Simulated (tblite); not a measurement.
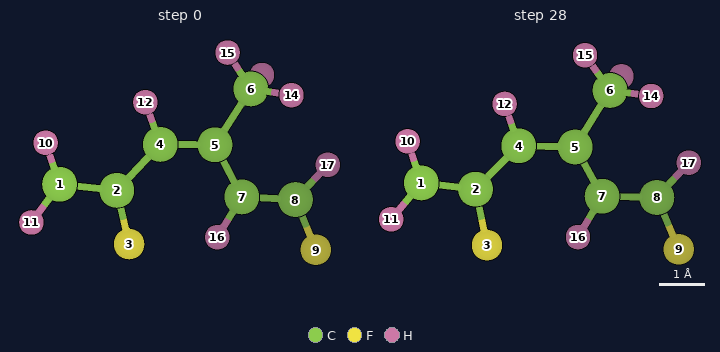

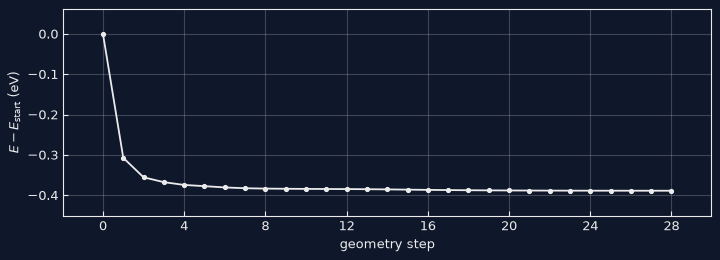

First and last geometry of a relaxation of C7H8F2 (charge −1, multiplicity 2), with the history of the run. Style: ball-and-stick. Shown at a tilt.

Computed with tblite, GFN2-xTB geometry optimisation, gas phase. 

**What do the curves and the structures tell?**

It converged. Over 28 geometry steps the energy falls by 0.389 eV. The largest move after the best rigid fit is that of an H atom, 0.084 Å. By element the largest moves are H 0.084 Å, F 0.070 Å, C 0.057 Å. Among the contacts that change: C–C 1.446 → 1.366 Å, C–C 1.465 → 1.404 Å, C–F 1.333 → 1.384 Å, C–C 1.353 → 1.403 Å. Among the angles between lasting bonds that change: H–C–H 121.5° → 118.1°, C–C–H 117.8° → 121.2°, C–C–C 119.3° → 117.2°. The run took 0.19 s on 1 thread of Arm Neoverse V1, with other jobs on the host.
